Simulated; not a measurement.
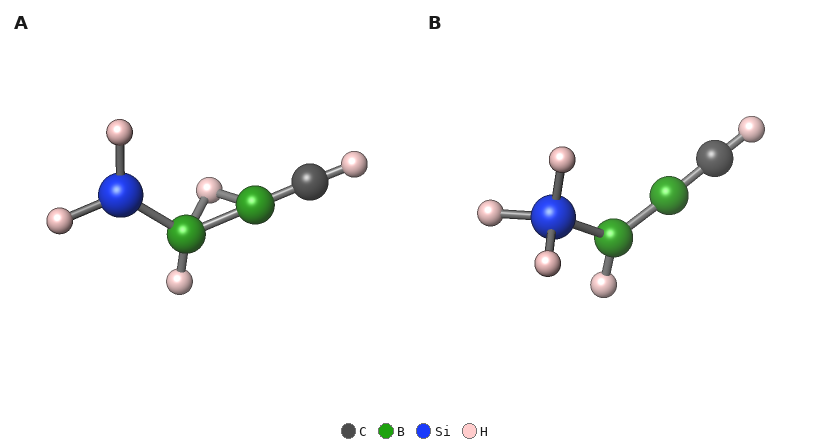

2 stationary structures of one formula. State: charge −1, singlet. Geometries: PBE0-D4/def2-TZVPD. Electronic energies: RHF-CCSD(T) (frozen core)/def2-TZVPPD, without zero-point energy. No frequency run is at hand to confirm each as a minimum. Each is one conformer, not always the lowest.

Which structure is the most stable?

Answer. B is lowest; A lies 1.246 eV above it.

Give E(B) − E(A) in eV at these levels too: RHF-CCSD(T) (frozen core)/def2-TZVPPD; r2SCAN-D4/def2-TZVPPD; PBE-D4/def2-TZVPPD; PBE0-D4/def2-TZVPPD; ωB97M-V/def2-TZVPPD; B3LYP-D4/def2-TZVPPD; PBE0-D4/def2-TZVPD.

```tsv
level	E(B) − E(A) (eV)
RHF-CCSD(T) (frozen core)/def2-TZVPPD	−1.246
r2SCAN-D4/def2-TZVPPD	−1.065
PBE-D4/def2-TZVPPD	−0.912
PBE0-D4/def2-TZVPPD	−1.128
ωB97M-V/def2-TZVPPD	−1.384
B3LYP-D4/def2-TZVPPD	−1.293
PBE0-D4/def2-TZVPD	−1.134
```

Timing: 14 timed runs behind this (inputs of 9 atoms) needed 2.7 s to 7.2 min of wall time each (median 6.3 s), on 2 threads of Intel Xeon Platinum 8488C. The hosts were shared, and the program was a development build.
